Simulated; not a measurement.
# States layer by layer in O₂ on 2H-MoS₂, top site

The density of states of O₂ on 2H-MoS₂, top site, projected onto the atoms of each layer (PBE-D3(BJ), 6 × 6 k-points in the plane). Symbols along the top name the layers, the dashed line is the valence edge. The brightest or darkest 1 % of values share one colour.

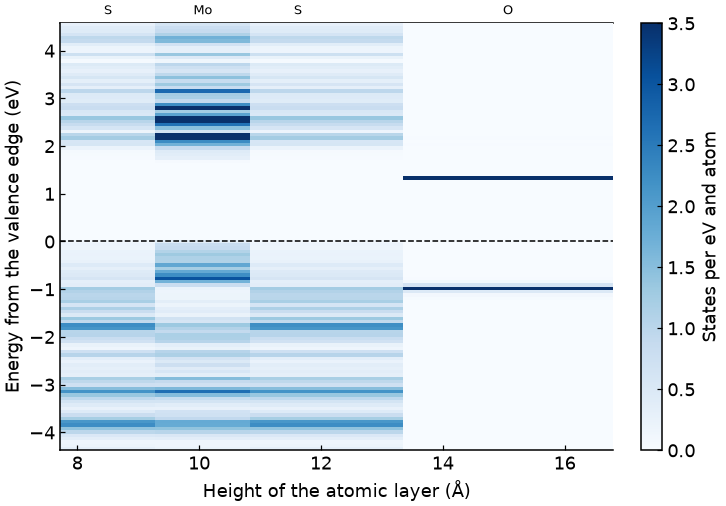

On this mesh of k-points the gap is 1.28 eV, and no layer has states in it. In the top 1 eV of the valence band the Mo layer at 10.1 Å has the most states per atom (1.31 per eV), in the lowest 1 eV of the conduction band the Mo layer at 10.1 Å (1.12).

Values given without a source come from calculations.

Cost of the run (SCF and DOS, PBE-D3(BJ), spin-polarised, Mo9S18O2, 29 atoms, k-mesh 6×6×1, cutoff 420 eV): 19 min of wall time on 4 threads of Arm Neoverse V2, shared host.
